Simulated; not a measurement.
## Electronic structure of C$_{4}$H$_{7}$GaO$_{2}$ in real space

```xyz
14

C     1.8189   -1.1460   -0.1595
C     1.1425    2.5691   -1.5450
C     0.2492    2.9645   -0.5390
C    -0.5797    2.0677    0.1501
Ga    0.4787   -0.2336   -1.2520
O     1.3467    1.3884   -1.9635
O    -0.6408    0.8097   -0.0074
H     2.2977   -0.4341    0.5313
H     2.6041   -1.5968   -0.7868
H     1.3634   -1.9510    0.4384
H    -0.4714   -0.7532   -2.3711
H     1.7402    3.3594   -2.0407
H     0.1848    4.0255   -0.2906
H    -1.2636    2.4850    0.9153
```

Geometry: r2SCAN-D4/def2-SVP.

Computed with isolated molecule in a Gaussian basis; Kohn-Sham density functional theory, functional PBE0.

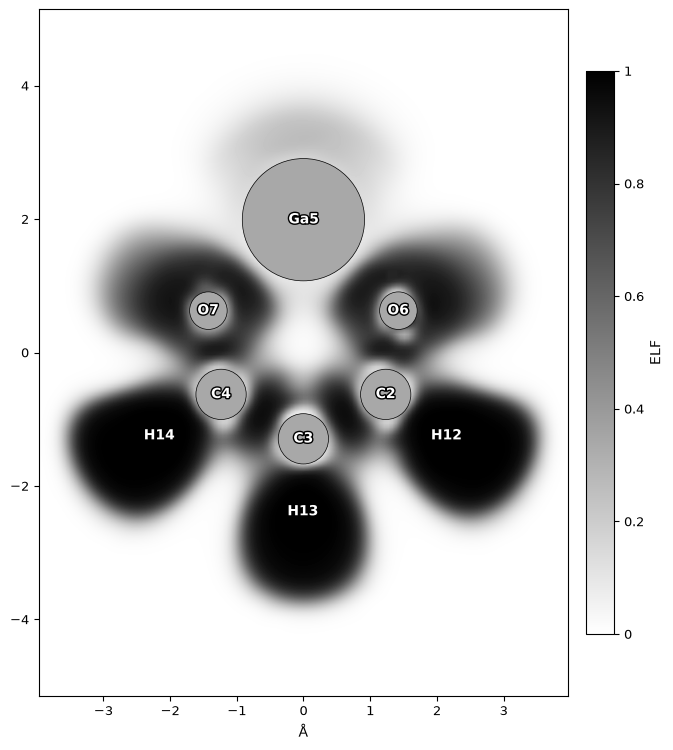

Figure 1. Electron localisation function on the plane of atoms C3, C4 and O7. Grey discs cover the atomic cores.

**What do the fields say about this system?**

- Atoms in the plane: C, Ga, O and H.
- C–O (1.27 Å): the ELF peaks at about 0.90 between the atoms; a short, strongly polar bond.
- C–C (1.40 Å): the ELF peaks at about 0.95 between the atoms: localised, covalent bonding.
- Ga–O (1.97 Å): the ELF peaks at about 0.90 in the valence shell of O, 0.6 Å from its nucleus, and is about 0.20 at the midpoint.
- C–H (1.09 Å): the ELF climbs to about 1 towards the hydrogen, as it does in any bond to H (an ordinary covalent bond to hydrogen).
- The ELF also peaks beside O7 and O6, away from the bonds: lone-pair regions.

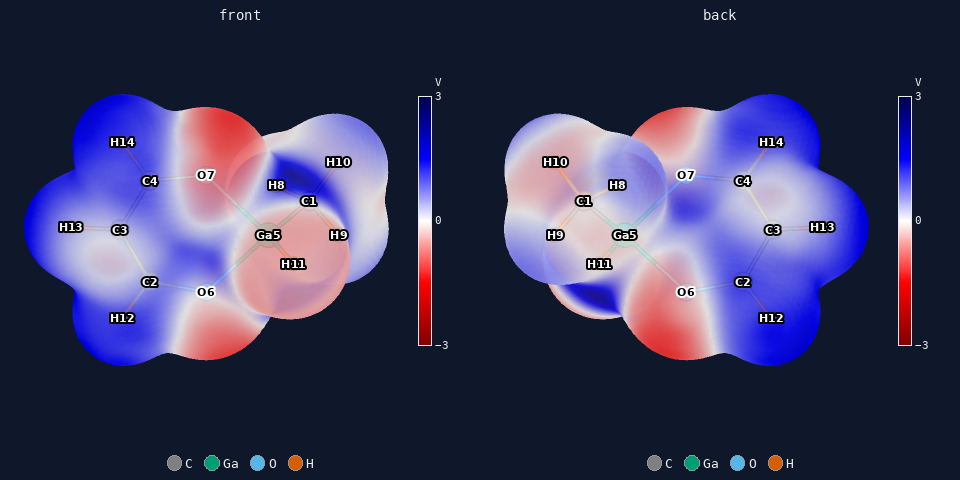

Figure 2. The molecular electrostatic potential painted on the density surface at 0.004 e/bohr³, seen from the front and from behind; the colour scale runs from red (negative) to blue (positive).

**Describe the electrostatic potential map.**

The most negative region (about −1.2 V) lies over O6 and O7, the most positive (about +2.1 V) over Ga5.

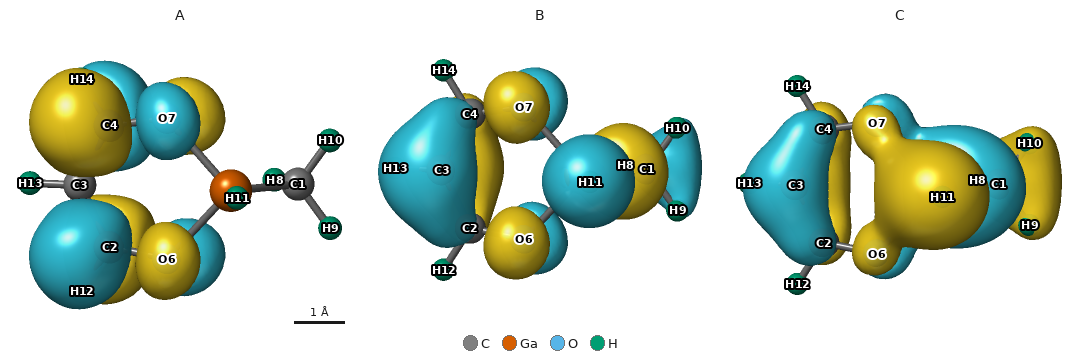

Figure 3. Three frontier orbitals at ±0.08 Å⁻³ᐟ² (yellow and cyan are the two phases), in no order.

**Which picture is the HOMO−1, the HOMO and the LUMO?**

C is the HOMO−1 (−8.22 eV). By Hirshfeld shares it lies mainly on C1 (about 25 %), Ga5 (about 20 %), C3 (about 15 %) and H11 (about 15 %). B is the HOMO (−7.17 eV). Its weight (Hirshfeld) is mainly on C3 (about 25 %), O6 (about 15 %), O7 (about 15 %), C1 (about 10 %), Ga5 (about 10 %) and H11 (about 10 %). A is the LUMO (−2.14 eV). Its weight (Hirshfeld) is mainly on C2 (about 25 %), C4 (about 25 %), O7 (about 15 %), O6 (about 15 %) and C3 (about 10 %).

**What is the HOMO–LUMO gap?**

5.03 eV between the orbital energies.

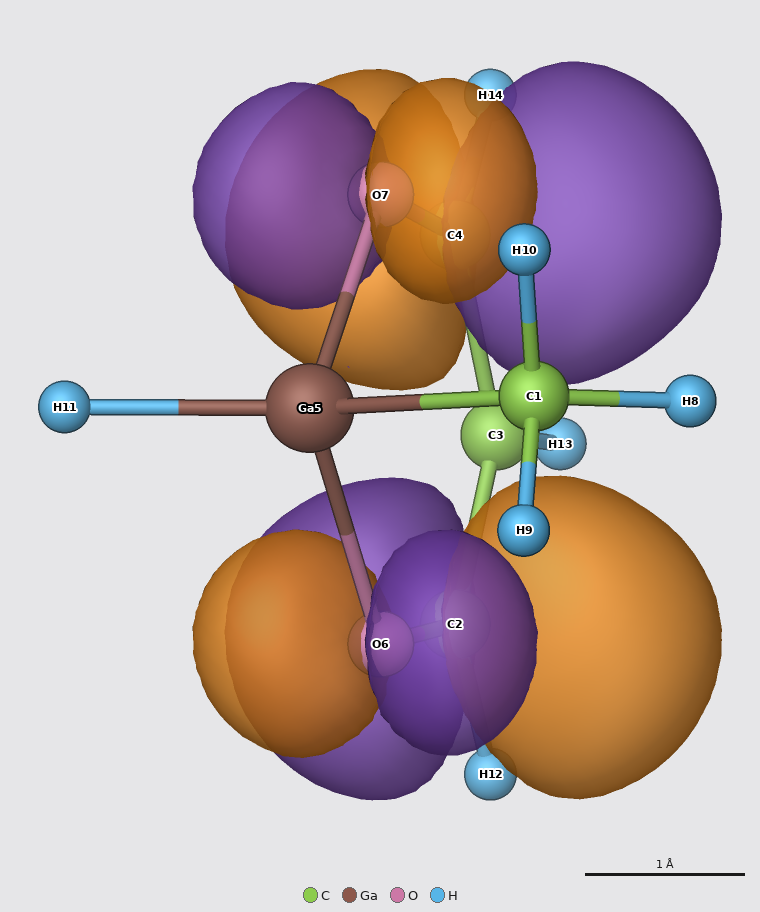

Figure 4. The LUMO at ±0.1 Å⁻³ᐟ² (orange and purple are the two phases), seen at an oblique angle.

**Describe this orbital and give its energy.**

Its weight (Hirshfeld) is mainly on C2 (about 25 %), C4 (about 25 %), O7 (about 15 %), O6 (about 15 %) and C3 (about 10 %). Its energy is −2.14 eV.

Cost: the run behind this (14 atoms in its input) took 7.2 s of wall time on 4 threads of Arm Neoverse V2. Launch command: `dft run input.yaml --threads 4 --pin off --max-ram 7830MiB --events-out events.jsonl --progress --plain --runs-dir runs`. The host was shared with other jobs. The program was a development build.
